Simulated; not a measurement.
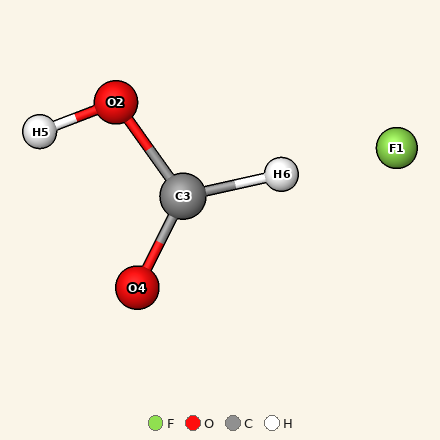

The system is the pair F···CH₂O₂, charge −1; the picture shows the reference structure. Coordinates scanned: (1) separation of H6 and F1 along their line in the relaxed pair; (2) sideways slip of F1. Nothing is relaxed (both partners rigid). The grid has 11 × 11 points. Points are written as (first, second). Energies are in eV, from the lowest grid point. Level of theory: RKS PBE0-D4/def2-TZVPD.

Its coordinates:

```yaml
atoms:
  - { symbol: F, position_ang: [0.6362, -0.4243, -2.3261] }
  - { symbol: O, position_ang: [0.7073, 0.1282, 1.0092] }
  - { symbol: C, position_ang: [-0.2839, 0.0275, 0.0690] }
  - { symbol: O, position_ang: [-1.4324, 0.1544, 0.4386] }
  - { symbol: H, position_ang: [0.2372, 0.2940, 1.8427] }
  - { symbol: H, position_ang: [0.1356, -0.1800, -1.0334] }
```

Range: separation of H6 and F1 along their line in the relaxed pair from 1.182 to 2.582 Å; sideways slip of F1 from −2.20 to 2.20 Å.

What landscape does the calculation give?

The lowest grid point is at (1.442 Å, 0.00 Å). It is the only kind of minimum in the scanned range. The highest grid point, (2.582 Å, −2.20 Å), lies 1.02 eV above the lowest. At the lowest point F1···H6 is 1.44 Å, a hydrogen-bond distance.

```csv
"second ↓, first →",1.182,1.238,1.329,1.442,1.571,1.713,1.867,2.032,2.207,2.390,2.582
2.20,0.83,0.83,0.83,0.84,0.85,0.87,0.89,0.91,0.93,0.95,0.98
1.76,0.64,0.64,0.65,0.66,0.69,0.72,0.75,0.79,0.83,0.87,0.90
1.32,0.42,0.42,0.42,0.45,0.48,0.53,0.59,0.65,0.71,0.77,0.83
0.88,0.23,0.21,0.21,0.23,0.27,0.34,0.42,0.51,0.60,0.68,0.75
0.44,0.17,0.11,0.06,0.06,0.11,0.19,0.29,0.40,0.51,0.61,0.70
0.00,0.19,0.09,0.01,0.00,0.05,0.13,0.24,0.36,0.48,0.59,0.68
−0.44,0.16,0.10,0.06,0.06,0.11,0.20,0.30,0.41,0.52,0.62,0.71
−0.88,0.24,0.22,0.22,0.24,0.29,0.36,0.44,0.53,0.61,0.70,0.77
−1.32,0.44,0.44,0.45,0.48,0.51,0.56,0.62,0.68,0.74,0.80,0.85
−1.76,0.68,0.69,0.69,0.71,0.73,0.76,0.79,0.83,0.86,0.90,0.94
−2.20,0.89,0.89,0.89,0.90,0.91,0.92,0.94,0.95,0.97,0.99,1.02
```

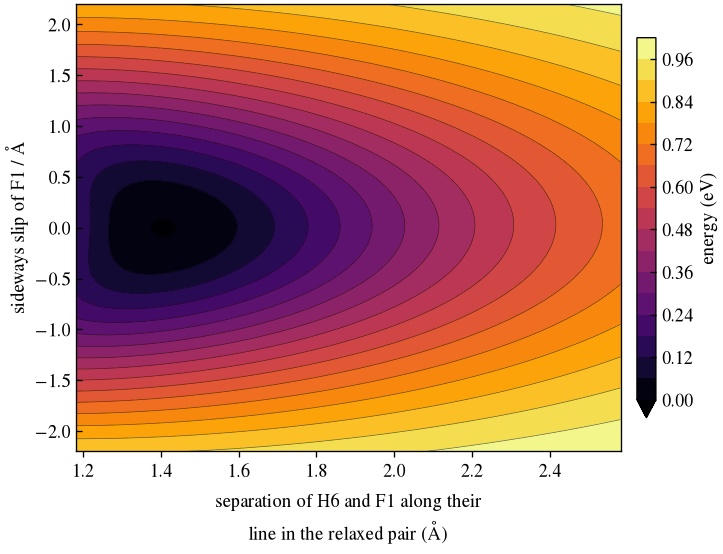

In the figure: filled contours. Between grid points the surface is interpolated.

Each point was launched as `dft run input.yaml --threads 1 --pin off --max-ram 2560MiB --backend cpu --events-out ev --progress --plain --runs-dir out`. Time for the 121 points that were run: 9.4 min on 1 thread of Arm Neoverse V2, on a shared host.
